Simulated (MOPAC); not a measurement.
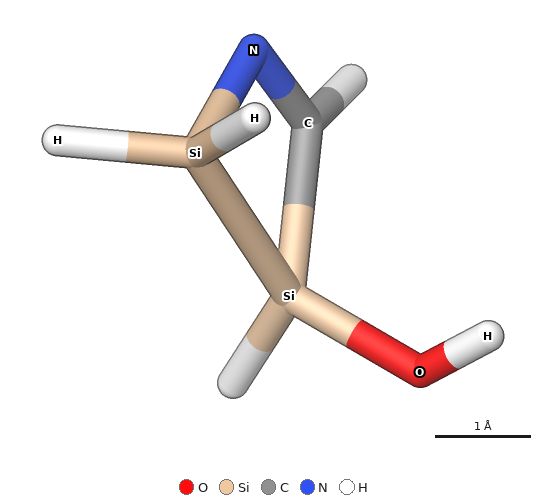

Fig. 1: The structure as given in the input (stick view, seen at a tilt).

# Run report: CH₅NOSi₂, energy and gradient calculation

The run: energy and gradient calculation of CH₅NOSi₂, SMILES O[SiH]1C=N[SiH2]1. Method and program: PM6, closed shell (MOPAC 23.2.5).

The geometry comes from this level: GFN2-xTB.

Input file (calc.mop)
```
PM6 1SCF BONDS GRADIENTS DISP AUX(PRECISION=6) THREADS=1
CH5NOSi2, PM6

O     -1.839110 1     0.087240 1    -1.313780 1
Si    -0.276180 1    -0.239770 1    -0.975780 1
C      0.068110 1    -1.209180 1     0.660240 1
N      0.772320 1    -0.459020 1     1.418760 1
Si     0.992290 1     1.057800 1     0.500030 1
H     -2.453250 1     0.431060 1    -0.671460 1
H      0.101010 1    -0.945440 1    -2.193270 1
H     -0.196320 1    -2.200960 1     1.024160 1
H      0.415830 1     2.167140 1     1.268280 1
H      2.415300 1     1.311120 1     0.282820 1
```

Command:
```bash
mopac calc.mop
```

What the program printed
```
MOPAC v23.2.5
PM6 CALCULATION RESULTS

 *  PM6        - The PM6 Hamiltonian to be used
 *  1SCF       - DO 1 SCF AND THEN STOP
 *  THREADS=1  - MULTI-THREADING NOT USED
 *  AUX        - OUTPUT AUXILIARY INFORMATION
 *  GRADIENTS  - ALL GRADIENTS TO BE PRINTED
 *  DISP       - PRINT DISPERSION AND HYDROGEN BOND ENERGIES
 *  BONDS      - FINAL BOND-ORDER MATRIX TO BE PRINTED
PM6 1SCF BONDS GRADIENTS DISP AUX(PRECISION=6) THREADS=1
 CH5NOSi2, PM6

   ATOM   CHEMICAL          X               Y               Z
  NUMBER   SYMBOL      (ANGSTROMS)     (ANGSTROMS)     (ANGSTROMS)

     1       O         -1.83911000  *   0.08724000  *  -1.31378000  *
     2      Si         -0.27618000  *  -0.23977000  *  -0.97578000  *
     3       C          0.06811000  *  -1.20918000  *   0.66024000  *
     4       N          0.77232000  *  -0.45902000  *   1.41876000  *
     5      Si          0.99229000  *   1.05780000  *   0.50003000  *
     6       H         -2.45325000  *   0.43106000  *  -0.67146000  *
     7       H          0.10101000  *  -0.94544000  *  -2.19327000  *
     8       H         -0.19632000  *  -2.20096000  *   1.02416000  *
     9       H          0.41583000  *   2.16714000  *   1.26828000  *
    10       H          2.41530000  *   1.31112000  *   0.28282000  *

          CARTESIAN COORDINATES

    NO.       ATOM           X           Y           Z

     1         O         -1.8391      0.0872     -1.3138
     2        Si         -0.2762     -0.2398     -0.9758
     3         C          0.0681     -1.2092      0.6602
     4         N          0.7723     -0.4590      1.4188
     5        Si          0.9923      1.0578      0.5000
     6         H         -2.4533      0.4311     -0.6715
     7         H          0.1010     -0.9454     -2.1933
     8         H         -0.1963     -2.2010      1.0242
     9         H          0.4158      2.1671      1.2683
    10         H          2.4153      1.3111      0.2828

           Empirical Formula: C H5 N O Si2  =    10 atoms

      MOLECULAR POINT GROUP   :   C1

      RHF CALCULATION, NO. OF DOUBLY OCCUPIED LEVELS = 14

 -------------------------------------------------------------------------------
 PM6 1SCF BONDS GRADIENTS DISP AUX(PRECISION=6) THREADS=1
 CH5NOSi2, PM6

     1SCF WAS SPECIFIED, SO BFGS WAS NOT USED
     SCF FIELD WAS ACHIEVED

                              PM6 CALCULATION

          FINAL HEAT OF FORMATION =        -21.80243 KCAL/MOL =     -91.22139 KJ/MOL

          TOTAL ENERGY            =     -18607.73181 KCAL/MOL = ELECTRONIC ENERGY + CORE-CORE REPULSION
          ENERGY OF ATOMS         =      18585.92938 KCAL/MOL
                              SUM =        -21.80243 KCAL/MOL
          DISPERSION ENERGY       =          0.00000 KCAL/MOL
                              SUM =        -21.80243 KCAL/MOL = FINAL HEAT OF FORMATION

          TOTAL ENERGY            =       -806.90762 EV
          ELECTRONIC ENERGY       =      -2473.81104 EV
          CORE-CORE REPULSION     =       1666.90342 EV
          COSMO AREA              =        135.11 SQUARE ANGSTROMS
          COSMO VOLUME            =        131.76 CUBIC ANGSTROMS

          GRADIENT NORM           =         85.55184          =       27.05387 PER ATOM
          IONIZATION POTENTIAL    =          8.582970 EV
          HOMO LUMO ENERGIES (EV) =         -8.583 -0.686
          NO. OF FILLED LEVELS    =         14
          MOLECULAR WEIGHT        =        103.2276         POINT GROUP:  C1

          MOLECULAR DIMENSIONS (Angstroms)

            Atom       Atom       Distance
            H    10    H     6     5.03864
            H     9    H     7     4.41693
            O     1    H     8     3.27026

          SCF CALCULATIONS        =          1

          WALL-CLOCK TIME         =      0.020 SECONDS
          COMPUTATION TIME        =      0.019 SECONDS

          LARGEST ATOMIC GRADIENTS

          Atom     Label                     Cartesian Gradients           Cartesian Coordinates       |Gradient|
                                           X          Y          Z        X          Y          Z

             2      Si                 -42.060     -8.698    -23.760   -0.27618   -0.23977   -0.97578     49.084
             5      Si                  18.717      6.179     30.528    0.99229    1.05780    0.50003     36.338
             4       N                 -18.196     -6.455    -25.631    0.77232   -0.45902    1.41876     32.089
             3       C                  19.074     18.996     15.270    0.06811   -1.20918    0.66024     30.949
             1       O                  14.587    -10.982    -22.112   -1.83911    0.08724   -1.31378     28.676
             6       H                  13.874     -0.253     14.390   -2.45325    0.43106   -0.67146     19.991
             8       H                   6.198     10.710      4.359   -0.19632   -2.20096    1.02416     13.119
            10       H                  -7.493     -3.819      3.908    2.41530    1.31112    0.28282      9.274
             7       H                  -7.320      1.333      3.234    0.10101   -0.94544   -2.19327      8.113
             9       H                   2.621     -7.010     -0.187    0.41583    2.16714    1.26828      7.486

       FINAL  POINT  AND  DERIVATIVES

   PARAMETER     ATOM    TYPE            VALUE        GRADIENT
      1          1  O    CARTESIAN X    -1.839110     14.586603  KCAL/ANGSTROM
      2          1  O    CARTESIAN Y     0.087240    -10.982334  KCAL/ANGSTROM
      3          1  O    CARTESIAN Z    -1.313780    -22.111886  KCAL/ANGSTROM
      4          2 Si    CARTESIAN X    -0.276180    -42.060274  KCAL/ANGSTROM
      5          2 Si    CARTESIAN Y    -0.239770     -8.697517  KCAL/ANGSTROM
      6          2 Si    CARTESIAN Z    -0.975780    -23.759940  KCAL/ANGSTROM
      7          3  C    CARTESIAN X     0.068110     19.073696  KCAL/ANGSTROM
      8          3  C    CARTESIAN Y    -1.209180     18.995931  KCAL/ANGSTROM
      9          3  C    CARTESIAN Z     0.660240     15.269613  KCAL/ANGSTROM
     10          4  N    CARTESIAN X     0.772320    -18.196015  KCAL/ANGSTROM
     11          4  N    CARTESIAN Y    -0.459020     -6.454663  KCAL/ANGSTROM
     12          4  N    CARTESIAN Z     1.418760    -25.630778  KCAL/ANGSTROM
     13          5 Si    CARTESIAN X     0.992290     18.716575  KCAL/ANGSTROM
     14          5 Si    CARTESIAN Y     1.057800      6.178970  KCAL/ANGSTROM
     15          5 Si    CARTESIAN Z     0.500030     30.527701  KCAL/ANGSTROM
     16          6  H    CARTESIAN X    -2.453250     13.873609  KCAL/ANGSTROM
     17          6  H    CARTESIAN Y     0.431060     -0.253444  KCAL/ANGSTROM
     18          6  H    CARTESIAN Z    -0.671460     14.390394  KCAL/ANGSTROM
     19          7  H    CARTESIAN X     0.101010     -7.319782  KCAL/ANGSTROM
     20          7  H    CARTESIAN Y    -0.945440      1.332744  KCAL/ANGSTROM
     21          7  H    CARTESIAN Z    -2.193270      3.233864  KCAL/ANGSTROM
     22          8  H    CARTESIAN X    -0.196320      6.197754  KCAL/ANGSTROM
     23          8  H    CARTESIAN Y    -2.200960     10.709847  KCAL/ANGSTROM
     24          8  H    CARTESIAN Z     1.024160      4.359425  KCAL/ANGSTROM
     25          9  H    CARTESIAN X     0.415830      2.621106  KCAL/ANGSTROM
     26          9  H    CARTESIAN Y     2.167140     -7.010101  KCAL/ANGSTROM
     27          9  H    CARTESIAN Z     1.268280     -0.186866  KCAL/ANGSTROM
     28         10  H    CARTESIAN X     2.415300     -7.493273  KCAL/ANGSTROM
     29         10  H    CARTESIAN Y     1.311120     -3.819433  KCAL/ANGSTROM
     30         10  H    CARTESIAN Z     0.282820      3.908473  KCAL/ANGSTROM

   ATOM   CHEMICAL          X               Y               Z
  NUMBER   SYMBOL      (ANGSTROMS)     (ANGSTROMS)     (ANGSTROMS)

     1       O         -1.83911000  *   0.08724000  *  -1.31378000  *
     2      Si         -0.27618000  *  -0.23977000  *  -0.97578000  *
     3       C          0.06811000  *  -1.20918000  *   0.66024000  *
     4       N          0.77232000  *  -0.45902000  *   1.41876000  *
     5      Si          0.99229000  *   1.05780000  *   0.50003000  *
     6       H         -2.45325000  *   0.43106000  *  -0.67146000  *
     7       H          0.10101000  *  -0.94544000  *  -2.19327000  *
     8       H         -0.19632000  *  -2.20096000  *   1.02416000  *
     9       H          0.41583000  *   2.16714000  *   1.26828000  *
    10       H          2.41530000  *   1.31112000  *   0.28282000  *

                             CARTESIAN COORDINATES

   1    O       -1.839110000     0.087240000    -1.313780000
   2   Si       -0.276180000    -0.239770000    -0.975780000
   3    C        0.068110000    -1.209180000     0.660240000
   4    N        0.772320000    -0.459020000     1.418760000
   5   Si        0.992290000     1.057800000     0.500030000
   6    H       -2.453250000     0.431060000    -0.671460000
   7    H        0.101010000    -0.945440000    -2.193270000
   8    H       -0.196320000    -2.200960000     1.024160000
   9    H        0.415830000     2.167140000     1.268280000
  10    H        2.415300000     1.311120000     0.282820000

           Empirical Formula: C H5 N O Si2  =    10 atoms

      MOLECULAR POINT GROUP   :   C1

                  EIGENVALUES
 -31.56304 -30.39879 -20.79608 -20.11009 -18.18874 -15.57700 -14.07706 -14.03650
 -13.59883 -13.13904 -12.70734 -11.24237  -8.85831  -8.58297  -0.68586  -0.23262
  -0.10114   0.13105   0.64270   0.91100   1.10411   1.35011   1.57228   1.90576
   2.27418   2.47256   2.65498   3.45856   3.77217   4.39463   4.62599   4.68434
   5.29935   5.41269   6.17177

              NET ATOMIC CHARGES AND DIPOLE CONTRIBUTIONS

  ATOM NO.   TYPE          CHARGE      No. of ELECS.   s-Pop       p-Pop       d-Pop
    1          O          -0.558834        6.5588     1.65010     4.90874
    2         Si           0.348911        3.6511     1.23601     1.57146     0.84362
    3          C          -0.127074        4.1271     1.18134     2.94573
    4          N          -0.427151        5.4272     1.69255     3.73460
    5         Si           0.283995        3.7160     1.23743     1.82739     0.65118
    6          H           0.355791        0.6442     0.64421
    7          H           0.003441        0.9966     0.99656
    8          H           0.157240        0.8428     0.84276
    9          H          -0.020019        1.0200     1.02002
   10          H          -0.016300        1.0163     1.01630
 DIPOLE           X         Y         Z       TOTAL
 POINT-CHG.    -0.367     1.234    -1.295     1.826
 HYBRID        -0.893    -0.314     0.445     1.046
 SUM           -1.260     0.920    -0.850     1.777

          ATOMIC ORBITAL ELECTRON POPULATIONS

     Atom    s        px        py        pz      x^2-y^2     xz        z^2       yz        xy
    1  O   1.65010   1.53070   1.74376   1.63428
    2 Si   1.23601   0.33206   0.60167   0.63773   0.14201   0.13593   0.13909   0.20559   0.22100
    3  C   1.18134   0.85136   1.02504   1.06933
    4  N   1.69255   1.11276   1.25955   1.36229
    5 Si   1.23743   0.72481   0.54161   0.56098   0.19436   0.09360   0.08750   0.17320   0.10251
    6  H   0.64421
    7  H   0.99656
    8  H   0.84276
    9  H   1.02002
   10  H   1.01630

          BONDING CONTRIBUTION OF EACH M.O.

  1.5954  1.3617  1.6027  1.6139  1.4740  1.6552  1.0580  0.9515  1.4992  1.8157
  1.8921  2.1055  1.8270  1.6258 -0.5670 -0.2279 -0.7571 -1.4788 -0.4394 -0.4500
 -0.5477 -0.3870 -0.3840 -0.5945 -0.7889 -1.0808 -0.9685 -1.4797 -1.4288 -1.6417
 -1.7329 -1.8061 -1.7731 -1.6421 -1.9013

            (VALENCIES)   BOND ORDERS

     1  O     (2.159)     2 Si 1.274     6  H 0.840     5 Si 0.018     3  C 0.013

     2 Si     (4.217)     1  O 1.274     7  H 0.950     5 Si 0.899     3  C 0.875     4  N 0.156     6  H 0.027
                         10  H 0.014     9  H 0.014

     3  C     (3.818)     4  N 1.835     8  H 0.937     2 Si 0.875     5 Si 0.135     1  O 0.013

     4  N     (3.022)     3  C 1.835     5 Si 0.998     2 Si 0.156

     5 Si     (4.013)     4  N 0.998     9  H 0.959    10  H 0.958     2 Si 0.899     3  C 0.135     8  H 0.025
                          7  H 0.019     1  O 0.018

     6  H     (0.873)     1  O 0.840     2 Si 0.027

     7  H     (1.000)     2 Si 0.950     5 Si 0.019

     8  H     (0.975)     3  C 0.937     5 Si 0.025

     9  H     (1.000)     5 Si 0.959     2 Si 0.014

    10  H     (1.000)     5 Si 0.958     2 Si 0.014

 *                    *
 * JOB ENDED NORMALLY *
 *                    *

 TOTAL JOB TIME:             0.03 SECONDS

 == MOPAC DONE ==
```

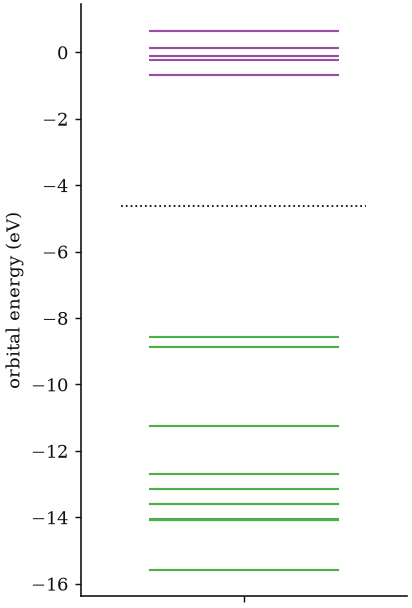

Fig. 2: Orbital energies near the frontier; the dotted line parts filled from empty levels, and levels within 0.02 eV of each other stand side by side. Highest filled −8.58 eV, lowest empty −0.69 eV, 7.89 eV apart.

Key numbers

| quantity | value |
| --- | --- |
| outcome | converged |
| total energy | −29.653308 hartree |
| dispersion energy | 0.000000 hartree |
| heat of formation | −21.80 kcal/mol |
| basis functions | 35 |
| largest force | 2.128 eV/Å |
| HOMO | −8.58 eV |
| LUMO | −0.69 eV |
| dipole moment | 1.78 D |
| hardware | 1 thread of Arm Neoverse N1, 98 GiB of memory available, shared host |
| peak memory | 0.12 GiB |

Notes

MOPAC's energies along a path are heats of formation.
